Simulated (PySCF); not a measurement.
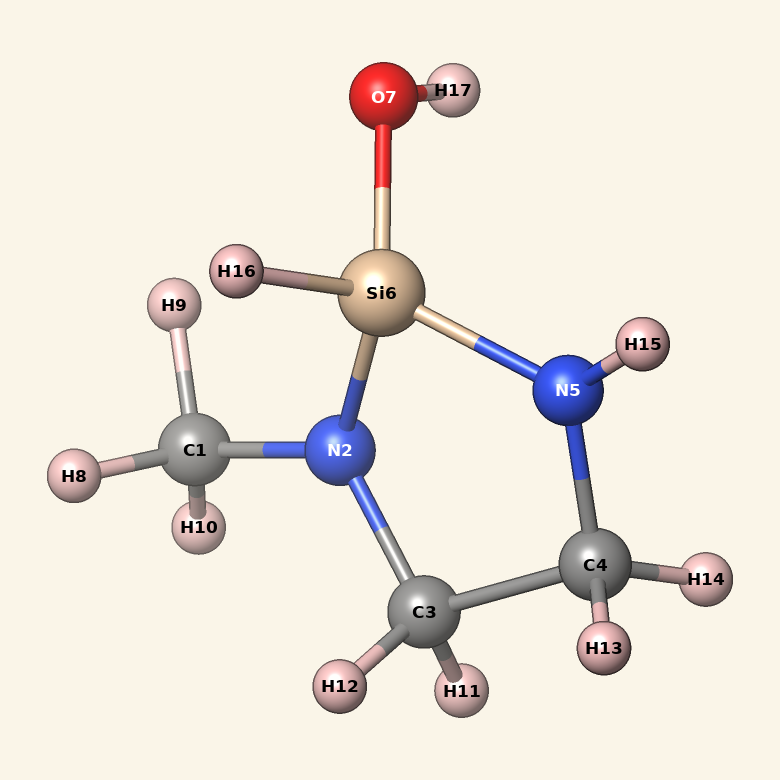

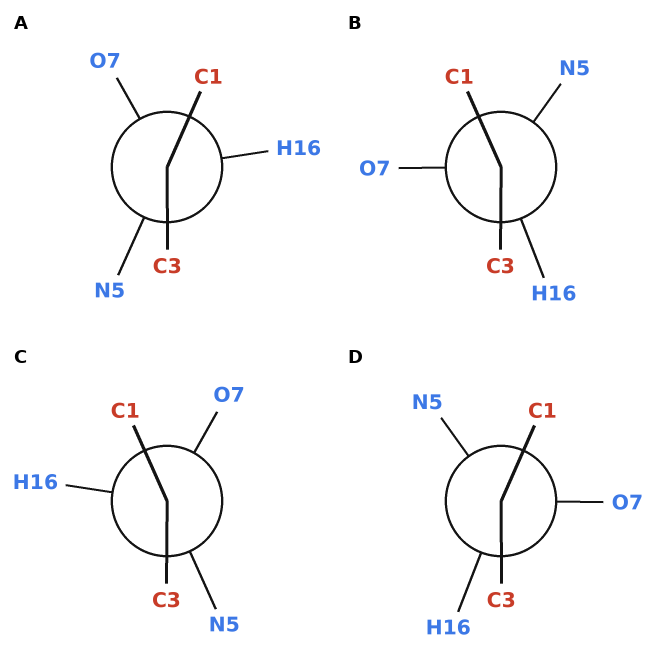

Depth is shown by fading: the farther an atom, the more it takes the colour of the background. Bonds that would overlap in a projection are set slightly apart. Geometry: a frame of a GFN2-xTB molecular-dynamics simulation, not a minimum.

Which Newman projection shows the view along N2–Si6, with N2 in front?

Answer. A. The torsion angle C1–N2–Si6–O7 is −53°, synclinal (gauche).

Timing: the PBE0/pcSseg-1 NMR shielding run behind this (17 atoms in its input) took 34 s of wall time on one thread of Arm Neoverse N1, with a peak memory of 0.82 GiB. The host was shared with other jobs.
